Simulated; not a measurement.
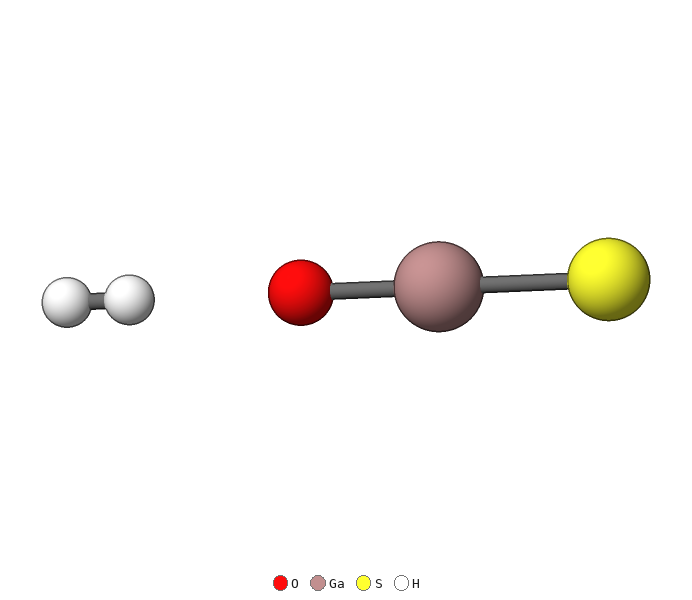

The species has charge −1 and is a spin singlet. The computed structure is the end point of a PBE0-D4/def2-TZVPD optimisation. No frequency run is at hand to confirm it as a minimum. Method: RHF-CCSD(T), frozen core/def2-TZVPPD.

**What is the T1 diagnostic?**

0.020.

The CCSD(T)/def2-TZVPPD run behind this (5 atoms in its input) took 20 s on 2 threads of Intel Xeon 6975P-C. The host was shared, and the program was a development build.
